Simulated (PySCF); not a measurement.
## Geometry relaxation, with input and output: CH5FGe

- system: CH5FGe
- method: PBE0-D3(BJ)/def2-SVP geometry optimisation, gas phase (PySCF 2.14.0)

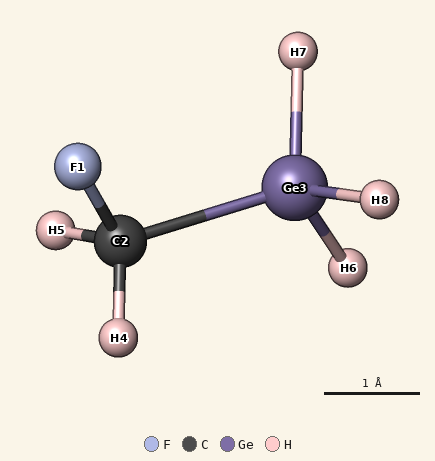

Fig. 1: The starting structure (ball-and-stick view, seen at a tilt; atoms are numbered from 1 in the order of the input). Sticks mark near contacts.

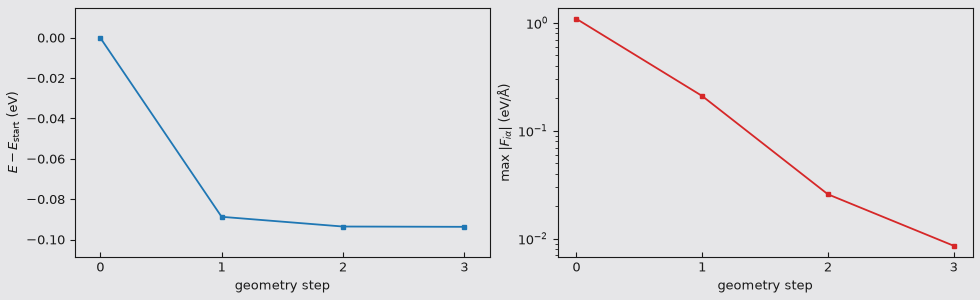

Fig. 2: Progress of the relaxation, step by step (steps are counted from 0).

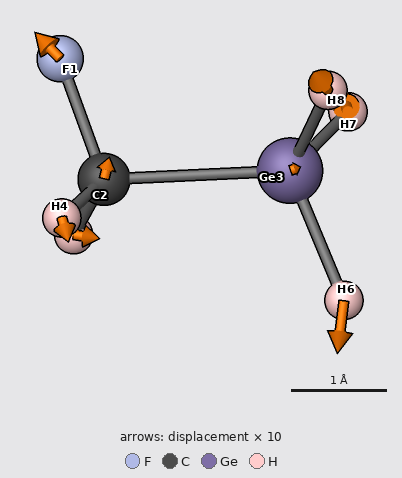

Fig. 3: The starting structure with the displacements as orange arrows, magnified 10 times (ball-and-stick view, seen on its broad side). The two geometries are laid on each other by the best rigid fit. The atom that moves furthest after the best rigid fit is H6 (0.058 Å). By element the largest moves are H 0.058 Å, F 0.041 Å, C 0.025 Å, Ge 0.013 Å. Among the contacts that change: Ge3–H6 1.490 → 1.540 Å, Ge3–H7 1.498 → 1.537 Å, C2–H4 1.073 → 1.103 Å, F1–C2 1.359 → 1.376 Å. Among the angles that change: H7–Ge3–H8 107.3° → 109.5°. After 3 geometry steps the energy has fallen by 0.094 eV. The largest force component goes from 1.1 to 0.0086 eV/Å. (Atoms are counted from 1 in the order of the input.)

The input and output of the run follow.

### The input
```
{"job": {"xc": "PBE0", "basis": "def2-SVP", "d3": "d3bj", "grid": 1, "shake": 0.01, "kind": "geom"}, "charge": 0, "multiplicity": 1}
F     -1.476290     0.881430     0.804310
C     -1.020430    -0.065900    -0.057120
Ge     0.944650    -0.007380    -0.020430
H     -1.386420    -1.014690     0.285450
H     -1.426800     0.151500    -1.055230
H      1.509120    -1.041790    -0.932830
H      1.450220     1.336820    -0.445960
H      1.461090    -0.259130     1.369340
```

The first line tells a small driver script what to run in PySCF; the rest is the geometry in Å.

Launch command:
```bash
OMP_NUM_THREADS=1 python <driver script> task.json out
```

### Output
```
step   0  E = -2217.15285422  max force = 0.021249
step   1  E = -2217.15611424  max force = 0.004093
step   2  E = -2217.15629147  max force = 0.000502
step   3  E = -2217.15629690  max force = 0.000167
optimisation converged
```

### Trajectory as extended XYZ (Å, eV, eV/Å), 4 frames, from step=0 to step=3
```
8
Properties=species:S:1:pos:R:3:forces:R:3 step=0 energy=-60331.80218
F    -1.4763    0.8814    0.8043   -0.3450   0.7280   0.5833
C    -1.0204   -0.0659   -0.0571    0.4818   0.6339  -0.3140
Ge    0.9446   -0.0074   -0.0204   -0.4298   0.0032   0.0719
H    -1.3864   -1.0147    0.2854   -0.2941  -1.0927   0.0978
H    -1.4268    0.1515   -1.0552    0.0521  -0.1510  -0.1994
H     1.5091   -1.0418   -0.9328    0.3311  -0.6985  -0.6196
H     1.4502    1.3368   -0.4460    0.1250   0.7226  -0.2581
H     1.4611   -0.2591    1.3693    0.0789  -0.1454   0.6381
8
Properties=species:S:1:pos:R:3:forces:R:3 step=1 energy=-60331.89089
F    -1.3404    1.0977    0.9973    0.0704  -0.1296  -0.1403
C    -0.8660    0.1447    0.1196   -0.0759  -0.1689   0.1424
Ge    1.1062    0.1941    0.0912    0.1630   0.0185   0.0138
H    -1.2149   -0.8581    0.4442    0.0538   0.2105  -0.0483
H    -1.2773    0.3311   -0.8867   -0.0159   0.0454   0.0058
H     1.6546   -0.8909   -0.8763   -0.1095   0.1520   0.1288
H     1.5818    1.5923   -0.3698   -0.0537  -0.1484   0.0394
H     1.6246   -0.0754    1.5229   -0.0322   0.0205  -0.1416
8
Properties=species:S:1:pos:R:3:forces:R:3 step=2 energy=-60331.89571
F    -1.3377    1.0906    0.9923   -0.0049   0.0023   0.0047
C    -0.8628    0.1396    0.1189   -0.0198  -0.0258   0.0223
Ge    1.1073    0.1967    0.0956    0.0177   0.0056   0.0061
H    -1.2127   -0.8565    0.4420    0.0054   0.0157  -0.0113
H    -1.2744    0.3319   -0.8864    0.0121   0.0021  -0.0120
H     1.6414   -0.8791   -0.8690   -0.0067  -0.0033  -0.0076
H     1.5761    1.5859   -0.3664   -0.0072   0.0048  -0.0030
H     1.6313   -0.0736    1.5154    0.0034  -0.0014   0.0007
8
Properties=species:S:1:pos:R:3:forces:R:3 step=3 energy=-60331.89586
F    -1.3398    1.0881    0.9937   -0.0049  -0.0029   0.0004
C    -0.8626    0.1383    0.1202   -0.0016  -0.0005   0.0086
Ge    1.1078    0.1978    0.0966    0.0033   0.0017   0.0040
H    -1.2122   -0.8581    0.4406   -0.0022  -0.0023  -0.0026
H    -1.2710    0.3317   -0.8865    0.0064   0.0021  -0.0027
H     1.6388   -0.8770   -0.8708   -0.0015  -0.0021  -0.0061
H     1.5724    1.5881   -0.3663   -0.0031   0.0046  -0.0015
H     1.6351   -0.0733    1.5150    0.0037  -0.0007  -0.0001
```

### Results in brief

```tsv
quantity	value
outcome	converged
total energy	−2217.156297 hartree
dipole moment	1.53 D
point group	Cs
hardware	1 CPU thread, shared host
wall time	6.3 s
peak memory	0.37 GiB
```

Hardware: one thread of Intel Xeon 6975P-C. The machine was shared with other jobs.
